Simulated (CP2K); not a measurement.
# BSiH3OF2 (SMILES FB(F)O[SiH3]) at PM6

What is the vertical singlet–triplet gap of BSiH3OF2 at PM6? 

Program for the calculation: CP2K 2026.2.

6 further runs of the same task are left out: 5 that didn't finish, 1 set aside as unsound or not needed. Runs told in other sessions of the task aren't counted.

## Step 1: Starting point

BSiH3OF2: 8 atoms, total charge 0, spin state singlet. SMILES: `FB(F)O[SiH3]`. Geometry: relaxed at PBE0-D4/def2-TZVP.

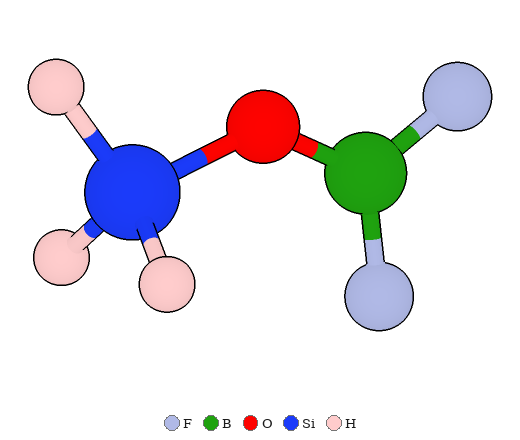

The structure, seen from a chosen angle (fluorine light blue, boron green, oxygen red, silicon blue, hydrogen pink).

## Step 2: The energy at PM6

The input, molecule.pdb:

```
HETATM    1 F    MOL A   1       1.645  -1.936   1.092  1.00  0.00           F
HETATM    2 B    MOL A   1       0.586  -1.262   0.688  1.00  0.00           B
HETATM    3 F    MOL A   1      -0.608  -1.794   0.922  1.00  0.00           F
HETATM    4 O    MOL A   1       0.727  -0.084   0.065  1.00  0.00           O
HETATM    5 Si   MOL A   1      -0.345   1.015  -0.568  1.00  0.00          SI
HETATM    6 H    MOL A   1      -1.235   1.518   0.506  1.00  0.00           H
HETATM    7 H    MOL A   1       0.470   2.116  -1.125  1.00  0.00           H
HETATM    8 H    MOL A   1      -1.147   0.370  -1.636  1.00  0.00           H
END
```

The input, gas.inp:

```
&FORCE_EVAL
 METHOD QS
 &DFT
  &QS
   METHOD PM6
   EPS_DEFAULT 1.0E-10
   &SE
    &COULOMB
     CUTOFF [angstrom] 50
     RC_RANGE [angstrom] 0
    &END
    &EXCHANGE
     CUTOFF [angstrom] 50
     RC_RANGE [angstrom] 0
    &END
   &END
  &END
  &POISSON
   PERIODIC NONE
   POISSON_SOLVER ANALYTIC
  &END
  &SCF
   SCF_GUESS ATOMIC
   EPS_SCF 1.0E-07
   MAX_SCF 80
   &DIAGONALIZATION
    ALGORITHM STANDARD
   &END
   &MIXING
    METHOD DIRECT_P_MIXING
    ALPHA 0.4
   &END
  &END
  &PRINT
   &MOMENTS
    PERIODIC F
    REFERENCE COM
    MAX_MOMENT 1
   &END
   &MO ON
    ENERGIES T
    OCCUPATION_NUMBERS T
    NDIGITS 6
    &EACH
     QS_SCF 0
    &END
    ADD_LAST NUMERIC
   &END
   &HIRSHFELD OFF
   &END
  &END
 &END
 &SUBSYS
  &CELL
   ABC 10.9 12.1 10.7
   PERIODIC NONE
  &END
  &TOPOLOGY
   COORD_FILE_NAME molecule.pdb
   COORD_FILE_FORMAT PDB
   CONN_FILE_FORMAT OFF
   &CENTER_COORDINATES
   &END
  &END
 &END
&END

&GLOBAL
 PROJECT gas
 RUN_TYPE ENERGY
 PRINT_LEVEL MEDIUM
&END
```

The run is started by

```console
$ OMP_NUM_THREADS=1 cp2k.psmp -i gas.inp -o gas.out
```

The program printed:

```text
CP2K| version string:                                       CP2K version 2026.2
[...]
 GLOBAL| Method name                                                        CP2K
[...]
 GLOBAL| Run type                                                         ENERGY
[...]
                             - Atoms:                                          8
[...]
                             - Spherical basis functions:                     28
[...]
 Number of electrons:                                                         30
[...]
     1 P_Mix/Diag. 0.40E+00    0.0     0.64929235       -46.4302286102 -4.64E+01
[...]
    18 DIIS/Diag.  0.87E-07    0.0     0.00000009       -51.7683343068 -3.98E-13
  *** SCF run converged in    18 steps ***
  Core-core repulsion energy [eV]:                           1951.63518957196766
  Core Hamiltonian energy [eV]:                             -2352.41695266934812
  Two-electron integral energy [eV]:                        -2015.81250667907761
  Electronic energy [eV]:                                   -3360.32320600888670
  Total energy [eV]:                                        -1408.68801643691927
  Atomic reference energy [eV]:                              1396.73204221351170
  Heat of formation [kcal/mol]:                              -275.71133730039634
[...]
 SE_DIPOLE| Moment [Debye]          0.72895190      -1.14689579       0.64244559
 SE_DIPOLE| Derivative [a.u.]       0.00000000       0.00000000       0.00000000
 ENERGY| Total FORCE_EVAL ( QS ) energy [hartree]            -51.768334306801918
[...]
```

Wall time 0.2 s (1 thread of Arm Neoverse V2, shared host).

## Step 3: The triplet at the same level

molecule.pdb is that of step 2.

The input, qs.inp:

```
&GLOBAL
  PROJECT qs
  RUN_TYPE ENERGY
  PRINT_LEVEL MEDIUM
&END GLOBAL
&FORCE_EVAL
  METHOD Quickstep
  &DFT
    CHARGE 0
    MULTIPLICITY 3
    UNRESTRICTED_KOHN_SHAM T
    &QS
      METHOD PM6
      EPS_DEFAULT 1.0E-10
      &SE
        &COULOMB
          CUTOFF [angstrom] 50
          RC_RANGE [angstrom] 0
        &END COULOMB
        &EXCHANGE
          CUTOFF [angstrom] 50
          RC_RANGE [angstrom] 0
        &END EXCHANGE
      &END SE
    &END QS
    &POISSON
      PERIODIC NONE
      POISSON_SOLVER ANALYTIC
    &END POISSON
    &SCF
      SCF_GUESS ATOMIC
      EPS_SCF 1.0E-07
      MAX_SCF 40
      &OT ON
        MINIMIZER CG
        PRECONDITIONER FULL_SINGLE_INVERSE
      &END OT
      &OUTER_SCF
        EPS_SCF 1.0E-07
        MAX_SCF 10
      &END OUTER_SCF
    &END SCF
    &PRINT
      &MOMENTS
        PERIODIC F
        REFERENCE COM
        MAX_MOMENT 1
      &END MOMENTS
      &MO_CUBES
        NLUMO 3
        NHOMO -1
        WRITE_CUBE F
      &END MO_CUBES
      &HIRSHFELD OFF
      &END HIRSHFELD
    &END PRINT
  &END DFT
  &SUBSYS
    &CELL
      ABC [angstrom] 10.9 12.1 10.7
      PERIODIC NONE
    &END CELL
    &TOPOLOGY
      COORD_FILE_NAME molecule.pdb
      COORD_FILE_FORMAT PDB
      CONN_FILE_FORMAT OFF
      &CENTER_COORDINATES
      &END CENTER_COORDINATES
    &END TOPOLOGY
  &END SUBSYS
&END FORCE_EVAL
```

The run is started by

```console
$ OMP_NUM_THREADS=1 cp2k.psmp -i qs.inp -o qs.out
```

The program printed:

```text
CP2K| version string:                                       CP2K version 2026.2
[...]
 GLOBAL| Method name                                                        CP2K
[...]
 GLOBAL| Run type                                                         ENERGY
[...]
                             - Atoms:                                          8
[...]
                             - Spherical basis functions:                     28
[...]
 Number of electrons:                                                         16
[...]
     1 OT CG       0.80E-01    0.0     0.16717746       -46.5563626566 -4.66E+01
[...]
    11 OT CG       0.48E+00    0.0     0.00000010       -51.5775491694 -2.09E-12
  *** SCF run converged in    11 steps ***
  Core-core repulsion energy [eV]:                           1951.63518957196766
  Core Hamiltonian energy [eV]:                             -2351.47028406790241
  Two-electron integral energy [eV]:                        -2007.32278866409251
  Electronic energy [eV]:                                   -3355.13167839994867
  Total energy [eV]:                                        -1403.49648882798101
  Atomic reference energy [eV]:                              1396.73204221351170
  Heat of formation [kcal/mol]:                              -155.99185706849883
[...]
 SE_DIPOLE| Moment [Debye]          1.25405846      -1.57758870      -0.82269732
 SE_DIPOLE| Derivative [a.u.]       0.00000000       0.00000000       0.00000000
 *** WARNING in qs_scf_post_se.F:140 :: Printing of MO cube files not ***
 *** implemented for Semi-Empirical method.                           ***
 ENERGY| Total FORCE_EVAL ( QS ) energy [hartree]            -51.577549169364396
[...]
```

It took 1.4 s on 1 thread of Arm Neoverse V2, shared host.

## Step 4: Outcome

At PM6:

| quantity | value |
| --- | --- |
| singlet: total energy | -51.76833 Eh |
| singlet: dipole moment | 1.50 D |
| singlet: HOMO energy | -11.45 eV |
| singlet: heat of formation | -275.7 kcal/mol |
| triplet: total energy | -51.57755 Eh |
| triplet: dipole moment | 2.18 D |
| triplet: heat of formation | -156.0 kcal/mol |
| vertical energy of the triplet above the singlet | 5.192 eV |

**Reading.** At this shape the triplet lies 5.19 eV (501 kJ/mol) above the singlet.
